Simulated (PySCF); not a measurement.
# Geometry relaxation, with input and output: C₅H₇Si (charge +1)

- system: C₅H₇Si, charge +1
- method: PBE0-D3(BJ)/def2-SVP geometry optimisation, gas phase (PySCF 2.14.0)

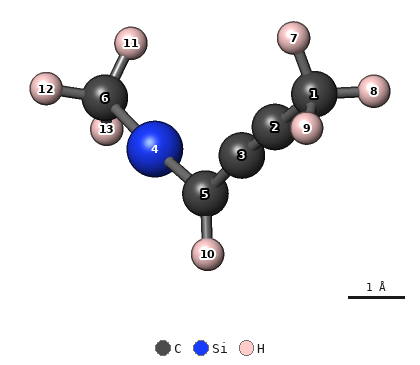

The starting structure (ball-and-stick view, seen at a tilt; atoms are numbered from 1 in the order of the input). Bond lengths as drawn: C–C 1.21 to 1.44 Å, C–H 1.09 to 1.10 Å and C–Si 1.76 to 1.86 Å.

### Input
```
{"job": {"xc": "PBE0", "basis": "def2-SVP", "d3": "d3bj", "grid": 1, "kind": "geom"}, "charge": 1, "multiplicity": 1}
C      3.926453    -0.693937     0.151843
C      2.550487    -0.449713     0.479946
C      1.394842    -0.255628     0.769137
Si    -1.042534     1.110099     0.513036
C      0.048229    -0.111979     1.162883
C     -2.148932     2.396172    -0.259618
H      4.369500     0.194215    -0.296633
H      3.999312    -1.521432    -0.553743
H      4.480531    -0.952301     1.053336
H     -0.296323    -0.782423     1.948194
H     -1.844625     2.593571    -1.293176
H     -2.105777     3.339329     0.297724
H     -3.188290     2.052274    -0.273127
```

The first line tells a small driver script what to run in PySCF; the rest is the geometry in Å.

Run on 1 CPU thread, shared host.

Launch command:
```bash
OMP_NUM_THREADS=1 python <driver script> task.json out
```

### What the program printed
```
step   0  E = -483.22175003  max force = 0.038448
step   1  E = -483.22662988  max force = 0.007367
step   2  E = -483.22743922  max force = 0.005037
step   3  E = -483.22923474  max force = 0.015094
step   4  E = -483.23153422  max force = 0.024404
step   5  E = -483.23426348  max force = 0.021485
step   6  E = -483.23725447  max force = 0.013839
step   7  E = -483.23972131  max force = 0.009367
step   8  E = -483.24192726  max force = 0.019557
step   9  E = -483.24430249  max force = 0.007195
step  10  E = -483.24584644  max force = 0.005357
step  11  E = -483.24639109  max force = 0.004780
step  12  E = -483.24654701  max force = 0.002070
step  13  E = -483.24660281  max force = 0.001009
step  14  E = -483.24664119  max force = 0.000596
step  15  E = -483.24665122  max force = 0.000421
optimisation converged
```

### Trajectory as extended XYZ (Å, eV, eV/Å), 8 of the 16 frames kept, from step=0 to step=15
```
13
Properties=species:S:1:pos:R:3:forces:R:3 step=0 energy=-13149.13357
C     3.9264   -0.6939    0.1518   -0.2393   0.0664   0.0516
C     2.5505   -0.4497    0.4799    1.0447  -0.1389  -0.2783
C     1.3948   -0.2556    0.7691   -1.9771   0.4475   0.3298
Si   -1.0425    1.1101    0.5130    0.6784  -0.7101   0.4120
C     0.0482   -0.1120    1.1629    0.0171   0.9878  -0.9105
C    -2.1489    2.3962   -0.2596    0.2795  -0.0065   0.3581
H     4.3695    0.1942   -0.2966    0.2462   0.2825  -0.1787
H     3.9993   -1.5214   -0.5537    0.1120  -0.3018  -0.2677
H     4.4805   -0.9523    1.0533    0.2828  -0.1095   0.2933
H    -0.2963   -0.7824    1.9482   -0.5304  -0.0992   0.2910
H    -1.8446    2.5936   -1.2932    0.1908  -0.1683  -0.3146
H    -2.1058    3.3393    0.2977    0.1285   0.0777   0.2140
H    -3.1883    2.0523   -0.2731   -0.2331  -0.3274   0.0000
13
Properties=species:S:1:pos:R:3:forces:R:3 step=2 energy=-13149.28838
C     3.8249   -0.6349    0.1102   -0.0045  -0.0222   0.0114
C     2.4490   -0.4380    0.5009    0.0239   0.0432  -0.0363
C     1.2842   -0.2865    0.8365    0.0778  -0.0474   0.0282
Si   -0.9750    1.1349    0.6417    0.0062   0.2590   0.2464
C    -0.0481   -0.1671    1.2438   -0.1823  -0.1452  -0.1057
C    -1.9703    2.3769   -0.2715    0.0287  -0.0839  -0.1164
H     4.2506    0.2895   -0.3100    0.0004   0.0037  -0.0020
H     3.9019   -1.4267   -0.6522    0.0015   0.0064  -0.0073
H     4.4340   -0.9346    0.9774   -0.0009   0.0075  -0.0008
H    -0.4923   -0.8117    2.0180    0.0622  -0.0035   0.0016
H    -1.5705    2.4598   -1.2981   -0.0158   0.0005  -0.0083
H    -1.9367    3.3503    0.2400    0.0023  -0.0116  -0.0038
H    -3.0092    2.0072   -0.3365    0.0005  -0.0066  -0.0070
13
Properties=species:S:1:pos:R:3:forces:R:3 step=4 energy=-13149.39982
C     3.5207   -0.3755   -0.0197   -0.1586  -0.0287  -0.0279
C     2.1832   -0.3545    0.5328    0.3824   0.0110  -0.1336
C     1.0507   -0.3594    1.0010   -0.2726  -0.0496   0.2295
Si   -0.8491    1.1164    0.9794   -0.2192   1.2549   0.0731
C    -0.2663   -0.3597    1.5009    0.2194  -1.1541   0.0700
C    -1.5022    2.2121   -0.3077   -0.0996   0.0194  -0.3482
H     3.8265    0.6342   -0.3376   -0.0115   0.0111   0.0232
H     3.5704   -1.0364   -0.9006   -0.0177   0.0107   0.0072
H     4.2508   -0.7352    0.7218   -0.0372   0.0101   0.0566
H    -0.7257   -1.0206    2.2353    0.2772  -0.3350   0.2068
H    -0.9133    2.0548   -1.2273    0.0371   0.1131  -0.0268
H    -1.4660    3.2548    0.0365   -0.0421   0.0401  -0.1518
H    -2.5373    1.8883   -0.5147   -0.0577   0.0969   0.0219
13
Properties=species:S:1:pos:R:3:forces:R:3 step=6 energy=-13149.55547
C     3.3312   -0.2550   -0.1003    0.0778   0.1293   0.2484
C     2.0785   -0.2560    0.6099   -0.3333  -0.1187   0.0667
C     0.9836   -0.3208    1.1789   -0.5026  -0.1303  -0.0277
Si   -0.7832    1.2317    1.2211    0.0532   0.0920   0.3543
C    -0.3583   -0.4059    1.6350    0.7117   0.2882  -0.6962
C    -1.2654    2.0858   -0.3451   -0.1214   0.0908  -0.0480
H     3.6556    0.7774   -0.3138   -0.0228  -0.0302  -0.0502
H     3.2545   -0.8095   -1.0497   -0.0471   0.0240  -0.0044
H     4.1108   -0.7241    0.5202    0.0387  -0.0414  -0.0133
H    -0.7624   -1.1779    2.2894    0.0575  -0.1284   0.2421
H    -0.4955    1.9094   -1.1136   -0.0652  -0.1524  -0.0460
H    -1.3570    3.1645   -0.1702    0.0549   0.0970   0.0666
H    -2.2500    1.6994   -0.6618    0.0985  -0.1199  -0.0924
13
Properties=species:S:1:pos:R:3:forces:R:3 step=9 energy=-13149.74726
C     3.5581   -0.4575    0.0216    0.0323  -0.0785  -0.0071
C     2.2055   -0.3491    0.4836    0.2750   0.0636   0.0894
C     1.0592   -0.2699    0.9232    0.2302  -0.0108  -0.1658
Si   -0.8088    1.5667    1.3164   -0.1999   0.3332   0.0865
C    -0.2293   -0.1345    1.3633   -0.2825  -0.3700   0.0822
C    -1.5814    2.1884   -0.2745    0.0978  -0.2277   0.1763
H     4.0233    0.5336   -0.0948   -0.0161   0.0197  -0.0140
H     3.5553   -0.9415   -0.9707    0.0527  -0.0296  -0.0486
H     4.1675   -1.0772    0.7014   -0.0557   0.0152  -0.0471
H    -0.6154   -0.9570    2.0000   -0.1252   0.3035  -0.0967
H    -0.8981    1.9224   -1.0997    0.0196   0.0801  -0.0335
H    -1.7774    3.2709   -0.2359    0.0479  -0.1319  -0.0146
H    -2.5162    1.6240   -0.4340   -0.0760   0.0331  -0.0071
13
Properties=species:S:1:pos:R:3:forces:R:3 step=11 energy=-13149.80409
C     3.7187   -0.6451    0.0989   -0.0162   0.0252  -0.0765
C     2.3714   -0.3356    0.4739    0.0877  -0.0534   0.0236
C     1.2088   -0.1071    0.8165    0.0066   0.0885   0.0026
Si   -0.8395    1.8356    1.3406    0.0997  -0.2458  -0.0271
C    -0.0791    0.1620    1.1792   -0.1367   0.1510  -0.0059
C    -1.8224    2.1878   -0.2134    0.1013  -0.0119  -0.0874
H     4.3500    0.2569    0.0854    0.0169  -0.0043   0.0132
H     3.7136   -1.0523   -0.9308   -0.0193   0.0004   0.0184
H     4.1516   -1.4158    0.7552    0.0160  -0.0007   0.0106
H    -0.5978   -0.6716    1.6894   -0.0796   0.0278   0.0415
H    -1.1673    2.0257   -1.0884   -0.0294   0.0067   0.0212
H    -2.2109    3.2140   -0.2155   -0.0495   0.0033   0.0340
H    -2.6547    1.4647   -0.2911    0.0025   0.0132   0.0319
13
Properties=species:S:1:pos:R:3:forces:R:3 step=13 energy=-13149.80985
C     3.7081   -0.6228    0.0864    0.0095   0.0185   0.0093
C     2.3643   -0.3388    0.4949   -0.0379  -0.0143   0.0047
C     1.1999   -0.1280    0.8444    0.0148  -0.0027   0.0167
Si   -0.8346    1.7879    1.3286    0.0029  -0.0399   0.0007
C    -0.0982    0.1191    1.2002    0.0050   0.0519  -0.0334
C    -1.7977    2.1897   -0.2231    0.0443   0.0223  -0.0314
H     4.3217    0.2910    0.0497   -0.0016  -0.0018  -0.0042
H     3.6820   -1.0434   -0.9366   -0.0056  -0.0043  -0.0003
H     4.1770   -1.3735    0.7418    0.0036  -0.0036  -0.0062
H    -0.6210   -0.7011    1.7281   -0.0053  -0.0017   0.0096
H    -1.1452    2.0318   -1.0994   -0.0039  -0.0098  -0.0014
H    -2.1696    3.2224   -0.2052   -0.0247  -0.0092   0.0223
H    -2.6444    1.4849   -0.3096   -0.0010  -0.0054   0.0135
13
Properties=species:S:1:pos:R:3:forces:R:3 step=15 energy=-13149.81117
C     3.7264   -0.6412    0.0940    0.0029  -0.0012   0.0113
C     2.3857   -0.3436    0.5033   -0.0044  -0.0068  -0.0132
C     1.2220   -0.1147    0.8420    0.0080   0.0021   0.0027
Si   -0.8344    1.7994    1.3158   -0.0031   0.0124   0.0021
C    -0.0784    0.1447    1.1764   -0.0116  -0.0091   0.0088
C    -1.8255    2.1956   -0.2187    0.0216   0.0076  -0.0135
H     4.3501    0.2655    0.0554   -0.0027   0.0019  -0.0042
H     3.6898   -1.0611   -0.9292    0.0041  -0.0003  -0.0022
H     4.1899   -1.3988    0.7453   -0.0022   0.0011  -0.0007
H    -0.6140   -0.6725    1.6983    0.0044   0.0010  -0.0027
H    -1.1881    2.0580   -1.1091   -0.0035  -0.0005  -0.0011
H    -2.2247    3.2176   -0.1825   -0.0121  -0.0069   0.0088
H    -2.6564    1.4703   -0.2909   -0.0013  -0.0013   0.0041
```

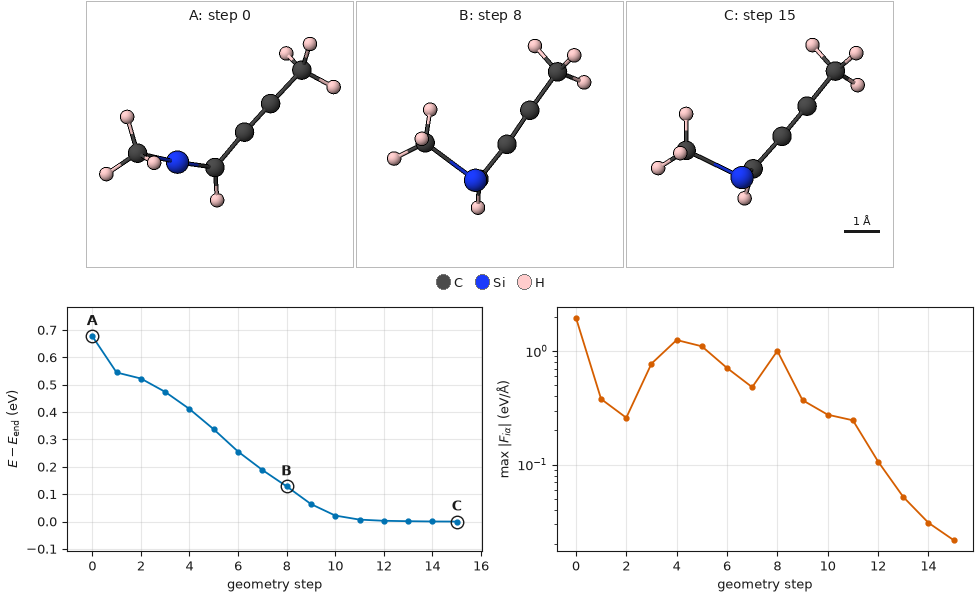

Frames of the relaxation (ball-and-stick view, seen at a tilt) above the curves, on which the letters mark them (steps are counted from 0).

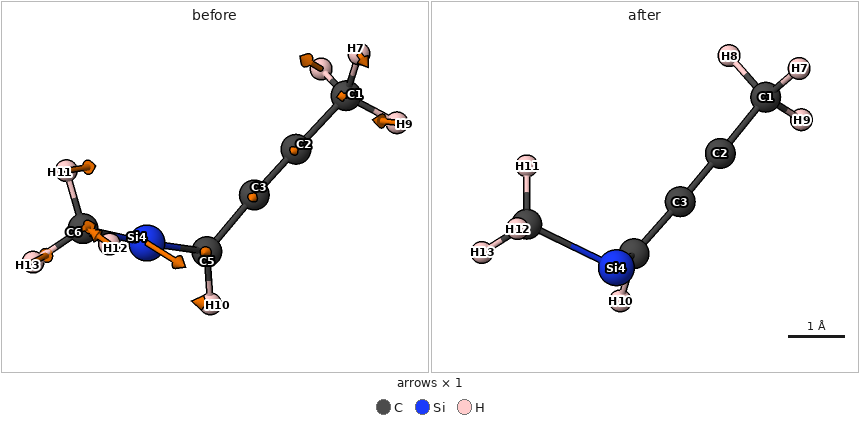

Before (left) and after (right) the relaxation, at one scale (ball-and-stick view, seen at a tilt). The orange arrows give the displacements, at true length. Over 15 geometry steps the energy falls by 0.678 eV. Largest force component: 2 eV/Å at the start, 0.022 eV/Å at the end. Si4 moves most after the best rigid fit: 1.08 Å. Largest moves by element: Si 1.08 Å, H 0.87 Å, C 0.38 Å. Distances before and after: Si4–C5 1.762 → 1.824 Å, C3–C5 1.410 → 1.368 Å, C2–C3 1.207 → 1.233 Å, C1–H8 1.090 → 1.107 Å. Among the angles that change: C5–Si4–C6 177.0° → 110.4°, Si4–C5–H10 119.8° → 115.6°, H11–C6–H12 108.3° → 110.7°. (Atoms are counted from 1 in the order of the input.)

### Results in brief

| quantity | value |
| --- | --- |
| outcome | converged |
| total energy | −483.246651 hartree |
| point group | C1 |
| wall time | 78 s |
| peak memory | 0.57 GiB |

Hardware: one thread of Arm Neoverse V2. The machine was shared with other jobs.
